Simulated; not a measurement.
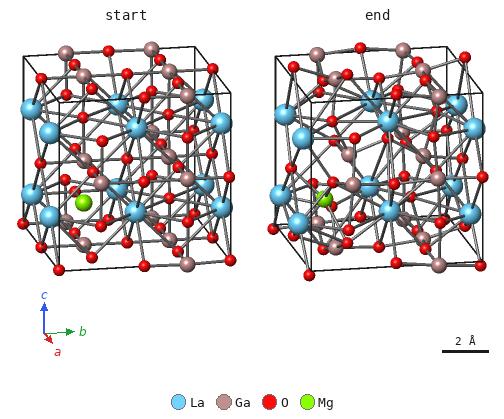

The structure of a defect cell of composition La₈Ga₈O₂₄Mg before (left) and after (right) a relaxation, at one scale.

The picture is a ball-and-stick view of the cell of the calculation (origin shifted), seen slightly off an axis.

Theory: DFT, PBEsol, PAW, plane waves.

Input file:
```yaml
crystal:
  lattice:
    - [7.729308, 0.000000, 0.000000]
    - [0.000000, 7.729308, 0.000000]
    - [0.000000, 0.000000, 7.729308]
  atoms:
    - { symbol: La, position: [0.000677, 0.997582, 0.001846] }
    - { symbol: La, position: [0.001399, 0.000664, 0.497046] }
    - { symbol: La, position: [0.998159, 0.500494, 0.001522] }
    - { symbol: La, position: [0.992865, 0.498454, 0.497721] }
    - { symbol: La, position: [0.503502, 0.000869, 0.999573] }
    - { symbol: La, position: [0.504767, 0.002375, 0.501513] }
    - { symbol: La, position: [0.502261, 0.506528, 0.999356] }
    - { symbol: La, position: [0.500189, 0.501052, 0.501107] }
    - { symbol: Ga, position: [0.248003, 0.250290, 0.251797] }
    - { symbol: Ga, position: [0.248877, 0.253422, 0.749834] }
    - { symbol: Ga, position: [0.253871, 0.749098, 0.252568] }
    - { symbol: Ga, position: [0.251491, 0.746269, 0.746321] }
    - { symbol: Ga, position: [0.757544, 0.248977, 0.252517] }
    - { symbol: Ga, position: [0.745314, 0.250047, 0.753923] }
    - { symbol: Ga, position: [0.750394, 0.750630, 0.244808] }
    - { symbol: Ga, position: [0.746911, 0.752389, 0.750313] }
    - { symbol: O, position: [0.248582, 0.246224, 0.006950] }
    - { symbol: O, position: [0.244448, 0.746516, 0.995904] }
    - { symbol: O, position: [0.253043, 0.749246, 0.500750] }
    - { symbol: O, position: [0.749868, 0.253696, 0.004851] }
    - { symbol: O, position: [0.750768, 0.245674, 0.500541] }
    - { symbol: O, position: [0.748042, 0.751961, 0.996613] }
    - { symbol: O, position: [0.750126, 0.753394, 0.496738] }
    - { symbol: O, position: [0.004037, 0.247988, 0.253195] }
    - { symbol: O, position: [0.002232, 0.251669, 0.753454] }
    - { symbol: O, position: [0.003118, 0.746847, 0.253201] }
    - { symbol: O, position: [0.001000, 0.753290, 0.751676] }
    - { symbol: O, position: [0.500981, 0.244980, 0.245924] }
    - { symbol: O, position: [0.496343, 0.251988, 0.751120] }
    - { symbol: O, position: [0.499856, 0.747358, 0.252152] }
    - { symbol: O, position: [0.495209, 0.750699, 0.752357] }
    - { symbol: O, position: [0.247491, 0.002869, 0.251388] }
    - { symbol: O, position: [0.247701, 0.998333, 0.748870] }
    - { symbol: O, position: [0.246941, 0.503838, 0.249957] }
    - { symbol: O, position: [0.251148, 0.502639, 0.748297] }
    - { symbol: O, position: [0.748136, 0.001408, 0.253800] }
    - { symbol: O, position: [0.747153, 0.994754, 0.748524] }
    - { symbol: O, position: [0.751605, 0.499508, 0.249467] }
    - { symbol: O, position: [0.744355, 0.498216, 0.747889] }
    - { symbol: O, position: [0.997194, 0.251824, 0.498034] }
    - { symbol: Mg, position: [0.252129, 0.249350, 0.501535] }
  symmetry: { detect: false }
kpoints:
  mp_grid: { grid: [1, 1, 1], shift: [0.25, 0.25, 0.25] }
hamiltonian:
  xc: pbesol
scf:
  occupations: { method: fermi_dirac, width: 0.01 }
relax:
  f_tol: 0.03
  max_steps: 80
  escape_saddle: false
  adjacent_minimum: "off"
output:
  forces: true
  eigenvalues: true
  populations: true
```

Run as
```bash
dft run in.yaml --threads 8 --pin off --max-ram 13300MiB --runs-dir r --events-out ev --progress --plain
```

Question: What changed between the two?

Answer: The largest move is that of O35, 1.01 Å along [0 1 3]. Largest moves by element: O 1.01 Å, Mg 0.82 Å, Ga 0.66 Å, La 0.51 Å. The cell stays as it was. Among the contacts that change: La7–O29 2.748 → 3.627 Å, Ga9–O40 2.717 → 1.869 Å, La4–Mg41 2.779 → 3.592 Å, La5–O28 2.681 → 3.426 Å. New near contacts form: Ga9–O40 (2.72 → 1.87 Å), O28–Mg41 (2.76 → 2.26 Å), O29–Mg41 (2.70 → 1.97 Å), O32–Mg41 (2.71 → 2.16 Å). Near contacts open: Ga10–O29 (1.91 → 2.55 Å), Ga10–O33 (1.97 → 2.64 Å), La7–O29 (2.75 → 3.63 Å). Among the angles between lasting bonds that change: La2–O40–La4 179.7° → 124.5°, Ga10–O35–Ga12 179.5° → 127.2°, Ga9–O17–Ga10 177.4° → 135.8°. After 21 accepted moves (23 points after the start) the energy has fallen by 14.511 eV per cell of the calculation. Largest force component: 11 eV/Å at the start, 0.03 eV/Å at the end. The line search rejected the trial steps at points 19, 22 of the run, counted from 0. The run took 70 s on 8 threads of Intel(R) Xeon(R) Platinum 8488C, peak memory 1.1 GiB.

Limits of the set-up: the periodic images lie only 7.7 Å apart, so the values are limited by the cell's size.
